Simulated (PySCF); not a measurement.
# C₄H₇FOS: a tour of settings

Which settings matter for C₄H₇FOS (`C/C=C\[S@](=O)CF`)?

Computed with PySCF 2.14.0, with density-fitted response routines of our own, on a single molecule, in the gas phase or a continuum. Atoms count from 0, in the outputs and in this text.

## (1) Starting geometry

14 atoms, charge 0, multiplicity 1; geometry from: GFN2-xTB.

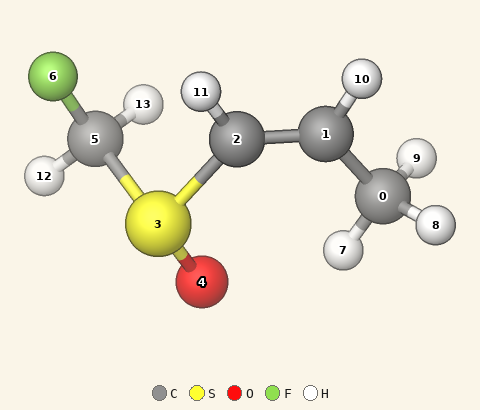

The starting geometry (carbon grey, sulfur yellow, oxygen red, fluorine green, hydrogen white), atoms numbered.

## (2) Shielding tensors: KT3/pcSseg-1

The job: settings as JSON, then the geometry in Å.

```
{"job": {"kind": "nmr", "xc": "KT3", "basis": "pcSseg-1", "pop": true}, "charge": 0, "multiplicity": 1}
C     -2.090383     0.394890    -0.004724
C     -1.144311    -0.292322     0.914998
C      0.166477    -0.126610     0.976419
S      1.217255     1.002485     0.025915
O      0.462592     1.598849    -1.076027
C      2.140013    -0.415847    -0.814988
F      2.865259    -1.120245     0.093999
H     -1.579819     1.101493    -0.648749
H     -2.846729     0.918857     0.579065
H     -2.607322    -0.342591    -0.618826
H     -1.602174    -1.004322     1.596166
H      0.776874    -0.656758     1.691594
H      2.823418     0.023275    -1.544792
H      1.418172    -1.081628    -1.291779
```

With the program's defaults for keys left out, this is: GIAO KT3/pcSseg-1 NMR shielding, non-relativistic, gas phase.

On the command line:

```console
$ OMP_NUM_THREADS=1 python probes_run.py task.json out
```

One launch serves the whole session: the jobs run in the order shown.

The program printed:

```text
coarse grid: 12480 points
cycle   1  E = -736.9197776544  dE =  1.039e+00  |g| = 1.161e+00  |ddm| = 3.531e+00
cycle   2  E = -734.0028284798  dE =  2.917e+00  |g| = 3.514e+00  |ddm| = 7.357e+00
cycle   3  E = -737.0742449101  dE = -3.071e+00  |g| = 6.604e-01  |ddm| = 7.136e+00
cycle   4  E = -737.1567334156  dE = -8.249e-02  |g| = 3.343e-01  |ddm| = 1.068e+00
cycle   5  E = -737.1767373195  dE = -2.000e-02  |g| = 9.919e-02  |ddm| = 3.379e-01
cycle   6  E = -737.1786620332  dE = -1.925e-03  |g| = 4.348e-02  |ddm| = 1.064e-01
cycle   7  E = -737.1791143604  dE = -4.523e-04  |g| = 1.634e-02  |ddm| = 4.864e-02
cycle   8  E = -737.1791746235  dE = -6.026e-05  |g| = 4.853e-03  |ddm| = 1.997e-02
cycle   9  E = -737.1791797682  dE = -5.145e-06  |g| = 1.500e-03  |ddm| = 5.887e-03
final grid: 117000 points
cycle  10  E = -737.2808184990  dE = -1.490e-04  |g| = 3.075e-02  |ddm| = 5.105e-02
cycle  11  E = -737.2802272920  dE =  5.912e-04  |g| = 6.466e-02  |ddm| = 7.819e-02
cycle  12  E = -737.2809300452  dE = -7.028e-04  |g| = 1.181e-02  |ddm| = 6.991e-02
cycle  13  E = -737.2809596571  dE = -2.961e-05  |g| = 2.074e-03  |ddm| = 1.416e-02
cycle  14  E = -737.2809603039  dE = -6.468e-07  |g| = 8.583e-04  |ddm| = 2.166e-03
cycle  15  E = -737.2809605105  dE = -2.066e-07  |g| = 1.287e-04  |ddm| = 9.099e-04
cycle  16  E = -737.2809605146  dE = -4.070e-09  |g| = 4.920e-05  |ddm| = 2.045e-04
cycle  17  E = -737.2809605152  dE = -6.144e-10  |g| = 1.575e-05  |ddm| = 7.527e-05
converged SCF energy = -737.2809605152

GIAO shielding tensors (ppm)
atom      isotropic    diamagn.    paramagn.     s11        s22        s33       span
  0 C      170.593     249.217     -78.625    148.913    178.560    184.305     35.393
  1 C       49.598     253.950    -204.352    -49.954     46.971    151.777    201.731
  2 C       52.999     265.512    -212.513    -40.361     71.875    127.483    167.844
  3 S      164.556    1054.720    -890.164     19.272     57.798    416.598    397.326
  4 O      283.523     399.616    -116.093     77.120    304.219    469.229    392.110
  5 C       79.679     249.481    -169.802     50.244     66.124    122.670     72.426
  6 F      382.392     472.896     -90.504    333.356    359.816    454.004    120.647
  7 H       27.283      31.394      -4.111     19.274     28.336     34.239     14.965
  8 H       30.236      27.864       2.371     26.737     27.869     36.100      9.363
  9 H       30.157      29.502       0.655     26.726     28.117     35.629      8.904
 10 H       24.947      31.242      -6.295     22.692     24.811     27.338      4.645
 11 H       25.964      33.254      -7.290     24.496     24.955     28.442      3.947
 12 H       26.227      28.705      -2.478     23.664     26.969     28.046      4.382
 13 H       26.458      31.033      -4.575     24.478     26.204     28.693      4.215
```

It took 84 s on 1 thread, shared host.

The references, computed at this level on geometries of the same kind, shield at (ppm): 1H TMS 31.76, 13C TMS 184.7, 19F CFCl3 142.4, 17O H2O 330.8. Their shielding less the atom's gives the shift. The references are single molecules in the gas phase, so shifts against H2O, NH3, PH3, H3PO4 or CFCl3 are not on the usual liquid scales and can be off by tens of ppm. Atoms listed in one row are averaged.

```csv
atoms,environment,σ (ppm),δ (ppm)
C1,alkene CH,49.6,135.1
C2,alkene CH,53.0,131.7
C5,sp3 CH2 bonded to F and S,79.7,105.0
C0,allylic methyl carbon,170.6,14.1
H10,hydrogen on an alkene CH,24.95,6.81
H11,hydrogen on an alkene CH,25.96,5.80
H12,hydrogen on an sp3 CH2 bonded to F and S,26.23,5.53
H13,hydrogen on an sp3 CH2 bonded to F and S,26.46,5.30
"H7, H8, H9",hydrogen on an allylic methyl carbon,29.23,2.53
S3,sulfoxide sulfur,165,–
O4,S=O oxygen,283.5,47.3
F6,fluorine on an sp3 carbon,382.4,-240.0
```

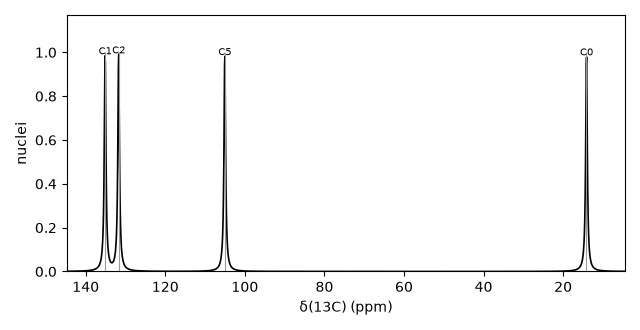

13C lines at the computed shifts, without couplings. Lines are broadened to a width of 0.48 ppm (Lorentzian).

Charges from the same density, by scheme (e):

```csv
atoms,Mulliken,IAO,Hirshfeld,ESP fit
C0,-0.12,-0.42,-0.10,0.04
C1,-0.15,-0.11,-0.02,0.09
C2,-0.28,-0.37,-0.09,-0.36
S3,0.62,1.07,0.31,0.32
O4,-0.58,-0.87,-0.31,-0.39
C5,0.10,-0.09,0.02,-0.14
F6,-0.29,-0.30,-0.10,-0.14
```

ESP fit charges:

C0 0.04; C1 0.09; C2 -0.36; S3 0.32; O4 -0.39; C5 -0.14; F6 -0.14; H7 0.05; H8 0.01; H9 0.00; H10 0.05; H11 0.17; H12 0.17; H13 0.15

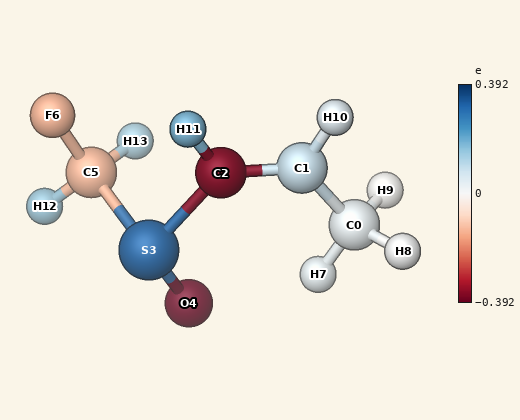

ESP fit charges, as colours on the atoms.

Mayer bond orders: C0–C1 1.09, C1–C2 1.90, C2–S3 0.86, S3–O4 1.54, S3–C5 0.81, C5–F6 0.92.

## (3) Indirect couplings: mPW1PW91/6-31G

Same as in step 2 but for these lines:

```diff
@@ -1,2 +1,2 @@
-{"job": {"kind": "nmr", "xc": "KT3", "basis": "pcSseg-1", "pop": true}, "charge": 0, "multiplicity": 1}
+{"job": {"kind": "j", "xc": "mPW1PW91", "basis": "6-31G"}, "charge": 0, "multiplicity": 1}
 C     -2.090383     0.394890    -0.004724
```

With the program's defaults for keys left out, this is: mPW1PW91/6-31G indirect spin-spin coupling, non-relativistic, gas phase.

The program printed:

```text
coarse grid: 12480 points
cycle   1  E = -729.3636634636  dE =  1.340e+00  |g| = 9.997e-01  |ddm| = 3.809e+00
cycle   2  E = -727.8589563358  dE =  1.505e+00  |g| = 2.755e+00  |ddm| = 6.351e+00
cycle   3  E = -729.5526806067  dE = -1.694e+00  |g| = 3.722e-01  |ddm| = 5.562e+00
cycle   4  E = -729.5795408713  dE = -2.686e-02  |g| = 1.638e-01  |ddm| = 7.002e-01
cycle   5  E = -729.5845436160  dE = -5.003e-03  |g| = 3.231e-02  |ddm| = 1.655e-01
cycle   6  E = -729.5847979628  dE = -2.543e-04  |g| = 9.944e-03  |ddm| = 4.020e-02
cycle   7  E = -729.5848226403  dE = -2.468e-05  |g| = 3.305e-03  |ddm| = 1.781e-02
cycle   8  E = -729.5848253791  dE = -2.739e-06  |g| = 8.893e-04  |ddm| = 5.012e-03
final grid: 117000 points
cycle   9  E = -729.5264894673  dE = -1.003e-05  |g| = 8.052e-03  |ddm| = 2.322e-02
cycle  10  E = -729.5264681348  dE =  2.133e-05  |g| = 1.250e-02  |ddm| = 2.421e-02
cycle  11  E = -729.5265044625  dE = -3.633e-05  |g| = 2.727e-03  |ddm| = 1.923e-02
cycle  12  E = -729.5265060791  dE = -1.617e-06  |g| = 2.064e-04  |ddm| = 3.913e-03
cycle  13  E = -729.5265060855  dE = -6.382e-09  |g| = 9.551e-05  |ddm| = 2.367e-04
cycle  14  E = -729.5265060874  dE = -1.874e-09  |g| = 1.819e-05  |ddm| = 1.249e-04
cycle  15  E = -729.5265060875  dE = -9.550e-11  |g| = 6.410e-06  |ddm| = 3.759e-05
converged SCF energy = -729.5265060875

Indirect spin-spin couplings (Hz)
  i      j    bonds     total        FC       PSO       DSO        SD
  0 C    1 C    1     49.877    50.753    -1.079     0.203         -
  0 C    2 C    2     -5.267    -4.820    -0.428    -0.019         -
  0 C    3 S    3      0.403     0.317     0.085     0.001         -
  0 C    4 O    4     -4.153    -4.037    -0.086    -0.030         -
  0 C    5 C    4     -1.430    -1.421     0.009    -0.019         -
  0 C    7 H    1    152.009   150.307     0.841     0.861         -
  0 C    8 H    1    141.884   139.861     1.257     0.767         -
  0 C    9 H    1    143.311   141.287     1.251     0.773         -
  0 C   10 H    2     -2.135    -1.908     0.038    -0.265         -
  0 C   11 H    3      8.453     8.854     0.043    -0.444         -
  0 C   12 H    5     -0.238    -0.093     0.070    -0.215         -
  0 C   13 H    5      0.218     0.139     0.004     0.075         -
  1 C    2 C    1     89.423    97.049    -7.863     0.237         -
  1 C    3 S    2      0.793     1.142    -0.348    -0.002         -
  1 C    4 O    3      0.959     0.929     0.030    -0.000         -
  1 C    5 C    3      6.925     6.909     0.036    -0.020         -
  1 C    6 F    4      1.435     0.682     0.360    -0.133     0.526
  1 C    7 H    2     -7.186    -6.791    -0.322    -0.074         -
  1 C    8 H    2    -12.344   -12.311     0.076    -0.108         -
  1 C    9 H    2    -12.252   -12.238     0.094    -0.107         -
  1 C   10 H    1    167.532   166.554     0.020     0.958         -
  1 C   11 H    2     -8.050    -6.371    -1.329    -0.350         -
  1 C   12 H    4      1.005     1.227     0.106    -0.327         -
  1 C   13 H    4     -0.496    -0.610     0.004     0.110         -
  2 C    3 S    1    -20.654   -19.775    -0.941     0.063         -
  2 C    4 O    2     -5.543    -5.798     0.233     0.022         -
  2 C    5 C    2     -3.550    -3.580    -0.045     0.075         -
  2 C    6 F    3     -1.690    -1.394    -0.067     0.169    -0.398
  2 C    7 H    3      4.948     5.180    -0.374     0.142         -
  2 C    8 H    3     11.359    11.601     0.062    -0.303         -
  2 C    9 H    3     11.548    11.790     0.051    -0.293         -
  2 C   10 H    2     -4.657    -3.088    -1.271    -0.298         -
  2 C   11 H    1    179.675   178.461     0.028     1.185         -
  2 C   12 H    3      4.463     4.759     0.093    -0.388         -
  2 C   13 H    3      3.883     3.568    -0.001     0.316         -
  3 S    5 C    1    -16.794   -16.941     0.087     0.061         -
  3 S    6 F    2      8.324     5.928    -2.448     0.024     4.820
  3 S    8 H    4      1.184     1.237     0.000    -0.053         -
  3 S    9 H    4      0.480     0.554    -0.014    -0.059         -
  3 S   10 H    3      1.813     2.017    -0.103    -0.100         -
  3 S   11 H    2      7.110     7.303    -0.208     0.015         -
  3 S   12 H    2      5.238     5.256    -0.031     0.013         -
  3 S   13 H    2      0.393     0.522    -0.138     0.009         -
  4 O    5 C    2     -8.102    -9.168     1.070    -0.004         -
  4 O    6 F    3     -2.327     2.841    -0.044     0.228    -5.351
  4 O    7 H    5      1.700     1.689     0.447    -0.436         -
  4 O    8 H    5      0.217     0.212    -0.040     0.045         -
  4 O    9 H    5      0.402     0.401    -0.017     0.018         -
  4 O   10 H    4     -0.878    -1.070     0.005     0.187         -
  4 O   11 H    3      1.584     0.825     0.418     0.341         -
  4 O   12 H    3      0.603     0.684    -0.068    -0.013         -
  4 O   13 H    3      0.368     0.353     0.049    -0.035         -
  5 C    6 F    1   -289.361  -314.854    11.291     1.047    13.154
  5 C    7 H    5      0.172     0.199     0.002    -0.029         -
  5 C    8 H    5      3.093     3.237     0.086    -0.230         -
  5 C    9 H    5      4.308     4.341     0.016    -0.049         -
  5 C   10 H    4     -3.450    -3.329     0.061    -0.183         -
  5 C   11 H    3      1.279     1.178    -0.027     0.128         -
  5 C   12 H    1    176.396   175.325    -0.114     1.185         -
  5 C   13 H    1    180.303   179.274    -0.195     1.224         -
  6 F    7 H    6     -0.390    -0.107     0.591    -0.721    -0.154
  6 F    9 H    6      0.286     0.530     0.381    -0.533    -0.091
  6 F   10 H    5     -0.447    -0.178     0.259    -0.470    -0.058
  6 F   11 H    4      4.155     3.907    -1.018     1.309    -0.043
  6 F   12 H    2     55.668    50.913     8.570    -0.756    -3.060
  6 F   13 H    2     55.658    50.903     8.397    -0.685    -2.957
  7 H    8 H    2    -20.487   -19.287     1.009    -2.208         -
  7 H    9 H    2    -20.786   -19.611     0.999    -2.173         -
  7 H   10 H    3     11.937    13.640     0.957    -2.660         -
  7 H   11 H    4     -1.809    -0.657     0.465    -1.617         -
  7 H   12 H    6     -0.494     0.019     0.130    -0.644         -
  7 H   13 H    6      0.293    -0.007    -0.228     0.528         -
  8 H    9 H    2    -27.212   -26.059     1.213    -2.366         -
  8 H   10 H    3      5.812     6.137     0.212    -0.537         -
  8 H   11 H    4     -4.754    -3.786     0.506    -1.473         -
  8 H   12 H    6     -0.277     0.442     0.357    -1.077         -
  8 H   13 H    6     -0.700    -0.281     0.301    -0.720         -
  9 H   10 H    3      5.375     5.721     0.228    -0.574         -
  9 H   11 H    4     -5.322    -4.339     0.508    -1.491         -
 10 H   11 H    3     12.918    13.308    -0.302    -0.088         -
 10 H   12 H    5     -0.559     0.320     0.428    -1.306         -
 10 H   13 H    5      0.384     0.541     0.129    -0.287         -
 11 H   12 H    4     -1.295    -0.182     0.498    -1.611         -
 11 H   13 H    4     -0.180    -0.259     0.069     0.010         -
 12 H   13 H    2    -12.185   -11.287     0.889    -1.788         -
```

Run time: 30 s. Hardware: 1 thread, shared host.

The basis is not made for couplings: without tight functions at the nuclei these values are rough.

A choice of the couplings up to four bonds, sorted by the number of bonds, with means over like pairs; isotopes 13C, 19F, 1H, 17O, 33S:

```csv
pair,bonds,J (Hz),Fermi contact (Hz),dihedral (°)
C5–F6,1,-289.4,-314.9,–
C5–H13,1,180.3,179.3,–
C2–H11,1,179.7,178.5,–
C5–H12,1,176.4,175.3,–
C1–H10,1,167.5,166.6,–
C0–H7,1,145.7,143.8,–
C1–C2,1,89.4,97.0,–
C0–C1,1,49.9,50.8,–
C2–S3,1,-20.7,-19.8,–
F6–H12,2,55.7,50.9,–
F6–H13,2,55.7,50.9,–
H7–H8,2,-22.8,-21.7,–
H12–H13,2,-12.2,-11.3,–
C1–H7,2,-10.6,-10.4,–
S3–F6,2,8.3,5.9,–
O4–C5,2,-8.1,-9.2,–
C1–H11,2,-8.1,-6.4,–
S3–H11,2,7.1,7.3,–
H10–H11,3,12.9,13.3,-1
C2–H7,3,9.3,9.5,–
C0–H11,3,8.5,8.9,179
H7–H10,3,7.7,8.5,–
C1–C5,3,6.9,6.9,-116
C2–H12,3,4.5,4.8,175
C2–H13,3,3.9,3.6,54
O4–F6,3,-2.3,2.8,-178
S3–H10,3,1.8,2.0,-178
F6–H11,4,4.2,3.9,–
C0–O4,4,-4.2,-4.0,–
H7–H11,4,-4.0,-2.9,–
C5–H10,4,-3.5,-3.3,–
C1–F6,4,1.4,0.7,–
C0–C5,4,-1.4,-1.4,–
H11–H12,4,-1.3,-0.2,–
C1–H12,4,1.0,1.2,–
```

The spin-dipole term was solved for some atoms only; pairs without it lack that part.

The response was solved for the nuclei of C, F, H alone, so couplings that need other nuclei can be missing.

Quadrupole couplings from the field gradients of the same density:

```csv
atom,isotope,eQq/h (MHz),η
S3,33S,29.5,0.16
O4,17O,-13.2,0.27
```

Joined with the shifts from before (KT3/pcSseg-1, unscaled), the couplings predict the line list below for 400 MHz.

1H NMR δ 6.81 (dq, J = 12.9, 7.7 Hz, 1H), 5.80 (m, 1H), 5.53 (ddd, J = 55.7, 12.2, 1.3 Hz, 1H), 5.30 (dd, J = 55.7, 12.2 Hz, 1H), 2.53 (dd, J = 7.7, 4.0 Hz, 3H).

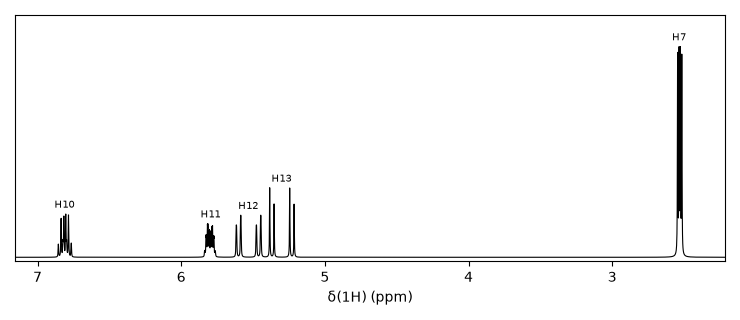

Simulated proton spectrum at 400 MHz, by exact diagonalisation of each spin system; lines 1.2 Hz wide, exchangeable protons uncoupled.

## (4) Excited states and response: B3LYP/6-31G in dimethylsulfoxide

Same as in step 3 but for these lines:

```diff
@@ -1,2 +1,2 @@
-{"job": {"kind": "j", "xc": "mPW1PW91", "basis": "6-31G"}, "charge": 0, "multiplicity": 1}
+{"job": {"kind": "uv", "xc": "B3LYP", "basis": "6-31G", "solvent": "dimethylsulfoxide", "nstates": 12, "ntriplets": 2, "tda": false, "scf": {"aux": "def2-universal-jkfit", "guess": "huckel"}}, "charge": 0, "multiplicity": 1}
 C     -2.090383     0.394890    -0.004724
```

Level: TDDFT B3LYP/6-31G, vertical, IEF-PCM dimethylsulfoxide (non-equilibrium linear response), core orbitals frozen in the response.

The program printed:

```text
final grid: 117000 points
cycle   1  E = -718.6059631875  dE =  7.956e+00  |g| = 5.583e+00  |ddm| = 7.534e+00
cycle   2  E = -700.0727539963  dE =  1.853e+01  |g| = 6.586e+00  |ddm| = 1.481e+01
cycle   3  E = -726.8744496533  dE = -2.680e+01  |g| = 2.785e+00  |ddm| = 1.400e+01
cycle   4  E = -727.1034209648  dE = -2.290e-01  |g| = 2.705e+00  |ddm| = 6.199e+00
cycle   5  E = -729.5160857112  dE = -2.413e+00  |g| = 6.193e-01  |ddm| = 4.379e+00
cycle   6  E = -729.5244543332  dE = -8.369e-03  |g| = 5.868e-01  |ddm| = 1.089e+00
cycle   7  E = -729.6177624897  dE = -9.331e-02  |g| = 5.862e-02  |ddm| = 5.964e-01
cycle   8  E = -729.6183197738  dE = -5.573e-04  |g| = 3.317e-02  |ddm| = 1.271e-01
cycle   9  E = -729.6185931279  dE = -2.734e-04  |g| = 1.375e-02  |ddm| = 5.269e-02
cycle  10  E = -729.6186281468  dE = -3.502e-05  |g| = 3.126e-03  |ddm| = 1.842e-02
cycle  11  E = -729.6186313390  dE = -3.192e-06  |g| = 5.983e-04  |ddm| = 6.321e-03
cycle  12  E = -729.6186314119  dE = -7.285e-08  |g| = 2.654e-04  |ddm| = 9.085e-04
cycle  13  E = -729.6186314300  dE = -1.811e-08  |g| = 2.274e-05  |ddm| = 3.270e-04
cycle  14  E = -729.6186314301  dE = -1.462e-10  |g| = 5.620e-06  |ddm| = 3.922e-05
converged SCF energy = -729.6186314301

Static polarisability (au): isotropic 79.605, principal 54.590 77.130 107.096

Singlet excitations
state   eV       nm        f      main configurations
  1   5.1791    239.4   0.09324   H->L 0.90
  2   5.9722    207.6   0.02141   H->L+1 0.77, H-1->L 0.12
  3   6.0621    204.5   0.07429   H-1->L 0.72, H->L+1 0.14
  4   6.6182    187.3   0.03927   H->L+2 0.58, H-1->L+1 0.37
  5   6.6677    185.9   0.04186   H-1->L+1 0.47, H-2->L 0.25, H->L+2 0.25
  6   6.8776    180.3   0.08552   H-2->L 0.47, H-2->L+1 0.23, H->L+2 0.10
  7   7.3314    169.1   0.00586   H->L+3 0.53, H-1->L+2 0.41
  8   7.6528    162.0   0.12944   H-2->L+1 0.56, H-2->L+2 0.23, H-2->L 0.08
  9   7.8533    157.9   0.18940   H-1->L+2 0.36, H->L+3 0.29, H-2->L+2 0.16
 10   8.2420    150.4   0.15010   H-2->L+2 0.28, H-1->L+3 0.14, H->L+4 0.13
 11   8.3446    148.6   0.01777   H-3->L 0.90
 12   8.4989    145.9   0.04146   H-1->L+3 0.72, H-2->L+2 0.12

Triplet excitations (Tamm-Dancoff, eV): 4.3045 4.9177
```

It took 32 s on 1 thread, shared host.

Frontier orbitals and where they lie:

```csv
orbital,eV,atoms
HOMO−3,-9.71,"F6 52 %, C5 16 %, H12 11 %"
HOMO−2,-7.74,"C2 40 %, O4 26 %, C1 22 %"
HOMO−1,-7.17,"O4 51 %, C2 16 %, C5 9 %"
HOMO,-6.37,"O4 49 %, S3 21 %, C1 8 %"
LUMO,-0.25,"C1 34 %, C2 21 %, C5 21 %"
LUMO+1,0.77,"S3 41 %, O4 14 %, C2 14 %"
LUMO+2,1.41,"S3 34 %, C2 29 %, C5 8 %"
```

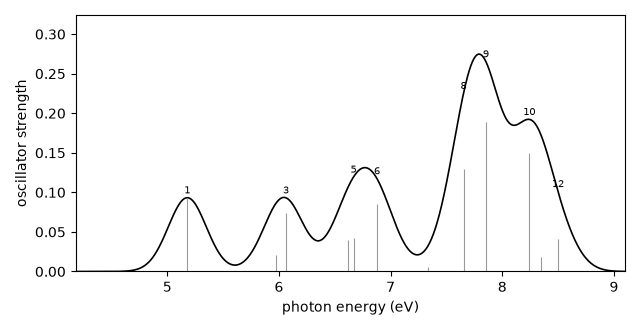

Absorption spectrum from the 12 singlet states computed; above the last one it falls off for lack of states. Lines are broadened to a width of 0.40 eV (Gaussian).

Further results of this job:

```csv
property,computed
dipole moment (D),3.17
polarisability (Å³),11.80
HOMO–LUMO gap (eV),6.11
−ε(HOMO) (eV),6.37
```

[end of part 1 of 2]
